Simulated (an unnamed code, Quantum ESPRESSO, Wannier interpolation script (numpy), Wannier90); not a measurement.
# Berry curvature and Hall response of 1T CrFI monolayer, part 3 of 3

How large a transverse current does the Berry curvature of 1T CrFI monolayer drive, and how does it follow the filling?

Quantum ESPRESSO and Wannier90; PBE, plane waves, spinors with spin–orbit coupling; Wannier interpolation.

So far. Step 4 (SCF on spinors): The run ends ferromagnetic, in the typed pattern.

### Step 11. Sums over the zone

Level of this step: Wannier interpolation of PBE plane-wave DFT on spinors with spin-orbit coupling, PseudoDojo norm-conserving fully relativistic potentials; rigid bands, intrinsic parts; majority spin along the axis (Wannier interpolation script (numpy)).

Now the model is summed over the zone. Several meshes show the convergence; the finer ones use the symmetry of the state to skip equivalent points.

A script takes Wannier90's subspace and gauge as they are, with no iterations of its own, and reads the exact spin matrices. Pairs of states closer than 0.02 eV are damped in the spin and orbital sums (the key broadening serves the optics alone). Meshes are rounded to multiples of the Wannier mesh, and the results are averaged over the point group, which imposes its zeros and equalities. The cell holds 15.9 Å along the normal, vacuum included. Logs give S/cm of that cell; tables and results give the sheet's conductance, and components with a current or field along the normal have no meaning. The axis is that of the majority spin, which the programs print as a positive magnetization.

berry.in reads:

```
seed = w
model = wannier90
reduce_mesh = true
fermi_energy = -0.21298
temperature = 300
threads = 4
electrons = 20
moments = -0.000 -0.000 3.408  -0.000 0.000 0.033  0.000 -0.000 -0.087
meshes = 52 52 1  108 108 1  164 164 1
outer_window = -24.25 18.67
frozen_window = -24.25 2.79
broadening = 0.2
plane = -0.5 -0.5 -0.0  1 0 0  0 1 0
plane_points = 61
node_window = 0.2
node_mesh = 14
```

Command:

```console
python berry.py berry.in
```

What it wrote:

```text
Wannier interpolation of Berry-phase quantities

 bands 94, functions 28, k-points 16 (4 4 1), neighbours 8
 states in the outer window: 88 to 93; frozen: 25 to 27
 subspace: Omega_I = 25.7654 A^2 [...]; least singular value of the projections 2.30e-01; [...]; share on the trial orbitals 0.9297
 total spread 30.2145 A^2
   n      centre (A)                     spread (A^2)
   1    0.0000    0.0004    9.2916     2.8641
   2    0.0001    0.0028    9.4854     1.9629
   3    0.0000    0.0032    8.2052     0.7999
   4    0.0011    0.0429    8.0672     1.3174
   5    0.0000    0.0085    8.2430     0.7390
   6   -0.0014    0.0298    8.2043     1.2215
[...]
sums are averaged over 6 operations of the point group (3 with time reversal)
 Fermi level of the model for 20 electrons at 300 K: -0.1726 eV (+40 meV from the typed one)
 model ready after 1 s

 anomalous Hall conductivity at the Fermi level (S/cm)
   mesh            T = 0: yz          zx          xy    |  T: yz          zx          xy       seconds   points summed
   52   52    1          0.0         0.0        -5.6  |         0.0         0.0        -2.9       0.9      2704
  108  108    1          0.0         0.0        -7.9  |         0.0         0.0        -3.0       0.8      2176
  164  164    1          0.0         0.0        -5.2  |         0.0         0.0        -2.7       1.6      4816
 mesh 52 52 1: spin Hall z:xy x:yz y:zx       3.7      -0.4      -3.2; orbital      35.8     -66.8     -56.9; Nernst   0.000   0.000   0.543
 mesh 108 108 1: spin Hall z:xy x:yz y:zx       3.8      -0.4      -3.2; orbital      36.7     -66.8     -57.2; Nernst   0.000   0.000   0.542
 mesh 164 164 1: spin Hall z:xy x:yz y:zx       3.6      -0.4      -3.2; orbital      36.3     -66.8     -57.1; Nernst   0.000   0.000   0.545
 largest part removed by the averaging on the shifted mesh 52 52 1 (noise of model and mesh): ahc 0, shc 0, ohc 4

 at the Fermi level, T = 300 K: states below 20.000, density of states 1.443 /eV a cell
 anomalous Nernst conductivity yz zx xy (A/(m K)):     0.000     0.000     0.545
 plasma energies xx yy zz (eV):    1.180    1.180    0.000
 spin moment of the model (muB):    0.000    0.000    4.003
 orbital moment about the atoms (muB):   0.0000   0.0000  -0.0340
 spin Hall conductivity ((hbar/e) S/cm); rows current, columns field
   x         4.8        0.0        0.0
             0.0       -4.8       -0.4
             0.0        3.2        0.0
   y         0.0       -4.8        0.4
            -4.8        0.0        0.0
            -3.2        0.0        0.0
   z         0.0        3.6        0.0
            -3.6        0.0        0.0
             0.0        0.0        0.0
 orbital (atom-centred) Hall conductivity ((hbar/e) S/cm); rows current, columns field
   x        81.9        0.0        0.0
             0.0      -81.9      -66.8
             0.0       57.1        0.0
   y         0.0      -81.9       66.8
           -81.9        0.0        0.0
           -57.1        0.0        0.0
   z         0.0       36.3        0.0
           -36.3        0.0        0.0
             0.0        0.0        0.0
 Berry curvature dipole D_ab:   0.0000   0.0038   0.0000  -0.0038   0.0000   0.0000   0.0000   0.0000   0.0000

[...]
curvature map on 61 x 61 points: largest |Omega| x y z (A^2)        1.8        1.9       18.8

 touching points of neighbouring bands within 0.2 eV: 0 found (0 s; the search isn't exhaustive)
    k (fractional)              lower band  E-EF (eV)  Chern number

 done after 6 s
```

Run time: 6.1 s. Hardware: 4 threads of Arm Neoverse V2, shared host; peak memory 0.14 GiB.

Counting electrons on the dense mesh moves the Fermi energy by +40 meV from the typed one; the mesh and smearing of the self-consistent run and the miss of the model all enter. All sums of the script use the moved value.

The model follows the run's bands within 1.5 eV of the Fermi energy to 14 meV r.m.s. and 53 meV at worst, inside the 50 and 400 meV that were set as limits.

On the meshes from coarse to fine the Hall conductance at 300 K reads -0.012, -0.012 and -0.011 e²/h. The value is small, and the last step changes it by about 0.001.

On the meshes from coarse to fine the spin Hall component z:xy at 300 K reads 0.015, 0.016 and 0.015 (hbar/e) e²/h. The value is small, and the last step changes it by about 8.2e-4.

T = 300 K, mesh [164, 164, 1]. Table of anomalous Hall conductivity, xy by shift of the Fermi energy, zero at the neutral filling:

```
shift of the Fermi energy (eV)  anomalous Hall conductivity, xy (e²/h)
                         -1.50                                   0.426
                         -1.25                                  -0.388
                         -1.00                                  -0.004
                         -0.75                                   0.001
                         -0.50                                   0.024
                         -0.25                                   0.388
                          0.00                                 -0.0110
                          0.25                                  -0.537
                          0.50                                  -0.162
                          0.75                                       0
                          1.00                                       0
                          1.25                                       0
                          1.50                                   0.004
```

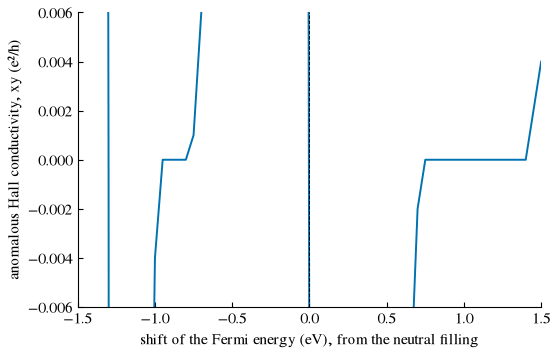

Anomalous Hall conductivity, xy, plotted against shift of the Fermi energy.

T = 300 K, mesh [164, 164, 1]. Spin Hall conductivity, z:xy against shift of the Fermi energy, zero at the neutral filling:

```
shift of the Fermi energy (eV)  spin Hall conductivity, z:xy ((hbar/e) e²/h)
                         -1.50                                         0.206
                         -1.25                                         0.175
                         -1.00                                         0.008
                         -0.75                                         0.006
                         -0.50                                        -0.006
                         -0.25                                        -0.187
                          0.00                                        0.0150
                          0.25                                         0.272
                          0.50                                         0.084
                          0.75                                         0.002
                          1.00                                         0.002
                          1.25                                         0.002
                          1.50                                         0.001
```

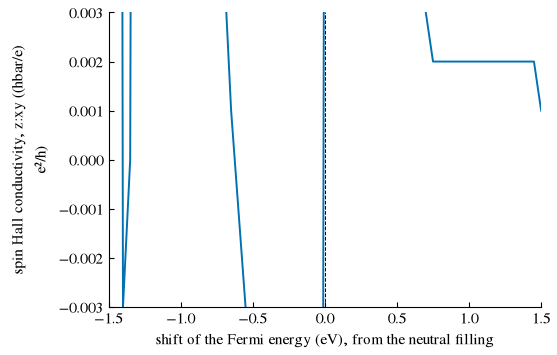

Spin Hall conductivity, z:xy, plotted against shift of the Fermi energy.

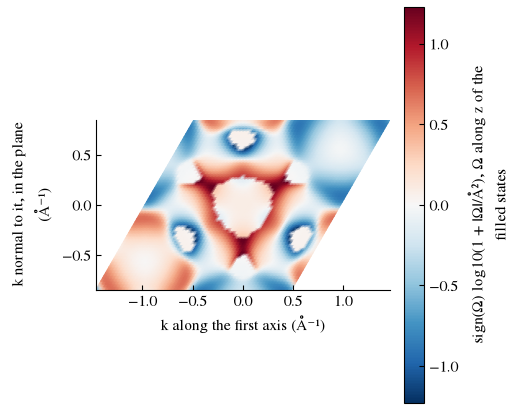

Sign(Ω) log10(1 + |Ω|/Å²), Ω along z of the filled states over k along [1.0, 0.0, 0.0] and k along [0.0, 1.0, 0.0].

### Step 12. Spin Hall conductivity by postw90

postw90 gives one component by its own formula, as a check of size and sign.

w.win reads:

```
(the same file with)
berry = true
berry_task = shc
shc_method = qiao
berry_kmesh = 48 48 1
shc_alpha = 1
shc_beta = 2
shc_gamma = 3
kubo_adpt_smr = false
kubo_smr_fixed_en_width = 0.02
fermi_energy_min = -1.2130
fermi_energy_max = 0.7870
fermi_energy_step = 0.1
```

Command:

```console
OMP_NUM_THREADS=1 mpirun -n 4 postw90.x w > shc.out
```

What it wrote:

```text
[excerpt: banners, tables of k-points and intermediate centres left out]
                                    SYSTEM
                                    ------
                              Lattice Vectors (Ang)
                    a_1     3.714387  -0.000000   0.000000
                    a_2    -1.857193   3.216753  -0.000000
                    a_3     0.000000  -0.000000  15.870000
                   Unit Cell Volume:     189.61899  (Ang^3)
                        Reciprocal-Space Vectors (Ang^-1)
                    b_1     1.691581   0.976635   0.000000
                    b_2     0.000000   1.953269   0.000000
                    b_3     0.000000   0.000000   0.395916
 *----------------------------------------------------------------------------*
 |   Site       Fractional Coordinate          Cartesian Coordinate (Ang)     |
 +----------------------------------------------------------------------------+
 | cr   1   0.00000   0.00000   0.52105   |    0.00000   0.00000   8.26906    |
 | f    1   0.33333   0.66667   0.56989   |   -0.00000   2.14450   9.04418    |
 | i    1   0.66667   0.33333   0.40906   |    1.85719   1.07225   6.49176    |
 *----------------------------------------------------------------------------*
 *-------------------------------- POSTW90 -----------------------------------*
 |  Number of Wannier Functions               :                28             |
 |  Number of electrons per state             :                 1             |
 |  Scissor shift applied to conduction bands :             0.000             |
 |  Number of valence bands                   :       not defined             |
 |  Fermi energy     :      21 steps from   -1.213 to    0.787 eV             |
 |  Output verbosity (1=low, 5=high)          :                 1             |
[... cut ...]
 +----------------------------------------------------------------------------+
 | Completeness relation is fully satisfied [Eq. (B1), PRB 56, 12847 (1997)]  |
 +----------------------------------------------------------------------------+
 |                  b_k Vectors (Ang^-1) and Weights (Ang^2)                  |
 |                  ----------------------------------------                  |
 |            No.         b_k(x)      b_k(y)      b_k(z)        w_b           |
 |            ---        --------------------------------     --------        |
 +----------------------------------------------------------------------------+
 |                           b_k Directions (Ang^-1)                          |
 |                           -----------------------                          |
 |            No.           x           y           z                         |
 |            ---        --------------------------------                     |
 +----------------------------------------------------------------------------+
 Reading restart information from file w.chk :
 written on   at 21:24:25 ... done
 Reading overlaps from w.mmn in get_AA_R
 Reading spin matrices from w.spn in get_SS_R : Created
 Reading spin matrices from w.spn in get_SHC_R : Created
 Reading overlaps from w.mmn in get_SHC_R
 Properties calculated in module  b e r r y
   * Spin Hall Conductivity
     Qiao's SHC (Phys.Rev.B 98.214402)
     Fermi energy scan
 Calculation started
 Interpolation grid: 48 48 1
 Using fixed smearing
       fixed smearing width    0.020 eV
 Output data files related to Spin Hall conductivity:
   * w-shc-fermiscan.dat
 All done: postw90 exiting
```

T = 0 K, mesh [48, 48, 1]. Table of spin Hall conductivity, z:xy by shift of the Fermi energy, zero at the Fermi energy typed for the model:

```
shift of the Fermi energy (eV)  spin Hall conductivity, z:xy ((hbar/e) e²/h)
                        -1.000                                         0.004
                        -0.900                                         0.004
                        -0.800                                         0.004
                        -0.700                                         0.004
                        -0.600                                        -0.003
                        -0.500                                        -0.007
                        -0.400                                        -0.011
                        -0.300                                        -0.025
                        -0.200                                        -0.354
                        -0.100                                        -0.031
                         0.000                                        -0.069
                         0.100                                         0.109
                         0.200                                         0.199
                         0.300                                         0.279
                         0.400                                         0.226
                         0.500                                         0.125
                         0.600                                         0.034
                         0.700                                         0.002
                         0.800                                         0.002
                         0.900                                         0.002
                         1.000                                         0.002
```

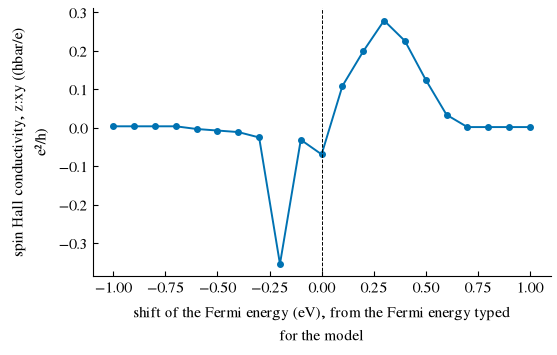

Spin Hall conductivity, z:xy, plotted against shift of the Fermi energy.

The scan is centred on the Fermi energy typed for the model. At zero temperature and on this coarse mesh it is a rough check: at zero shift it gives -0.069 against 0.015 from the script's dense sum, whose Fermi energy is moved by +40 meV, the other sign, so this small value isn't confirmed.

### Step 13. Results

| Quantity | Value |
| --- | --- |
| state | ferromagnetic |
| anomalous Hall conductivity at 300 K, σ_xy | -0.011 e²/h |
| anomalous Nernst conductivity at 300 K | 0.86 nA/K, in doubt |
| spin Hall conductivity z:xy (spin:current,field) at 300 K | 0.015 (hbar/e) e²/h |
| Wannier functions | 28, miss along the path 14 meV r.m.s. near the Fermi energy |

At 300 K the intrinsic Hall conductivity of the sheet is -0.011 e²/h. The spin Hall conductivity z:xy is 0.015 (hbar/e) e²/h. Within ±1.0 eV this spin Hall component is largest in size, about 0.27, with the Fermi energy shifted by 0.25 eV, and it changes sign in that range; away from zero shift the mesh wasn't checked. In doubt: the Nernst value (not checked against a second model). A shift of the Fermi energy by ±0.1 eV moves the largest component between -0.282 and 0.147 e²/h, so doping, disorder or another functional can change it much. The curvature on the map reaches about 19 Å². In the results only the spin Hall component with the spin along the moments is given; where spin–orbit splittings are small, it also hangs on the damping of close pairs (0.02 eV here). Only the intrinsic part is computed; wherever there are carriers, scattering adds side-jump and skew parts of either sign. The typed magnetic state was kept; it was not shown to be the lowest, and a real sample may order otherwise. Without a Hubbard U, semilocal functionals describe the d shells of such compounds poorly.

[Logs and program files are shortened in this print: banners, set-up blocks, solver, clock and traceback lines can be left out without a mark of their own.]

[Logs are printed without paths, hosts, clocks, repeated set-up lines and the standing remarks that a program may print on its own settings, such as how far it seeks lower states.]

[Hosts, paths, dates, database ids (printed as entryN), source tags and the programs' standing remarks are cut or masked in the printed files.]

[Where a cell is said to come from a database of computed structures, the database is the Materials Project.]

[Lattice constants of own cells that a recipe calls measured were typed without a cited source.]

[This study's Quantum ESPRESSO runs used version 7.5.]
